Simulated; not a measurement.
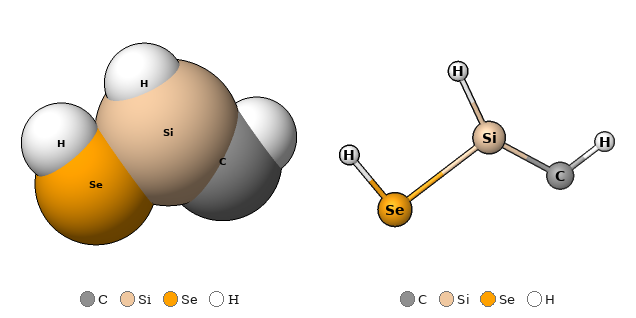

Both panels show the same species.

Charge −1, singlet. Computed geometry: PBE-D4/def2-SVPD optimisation. No frequency run is at hand to confirm it as a minimum.

Describe the molecule.

The species is CH3SeSi(-). All atoms lie on one plane. Coordination: 1 C bent; 1 Si trigonal planar; 1 Se bent.

Timing: the calculation behind this (6 atoms in its input) needed 15 s on 2 threads of AMD EPYC 9R45. The host was shared, and the program was a development build.
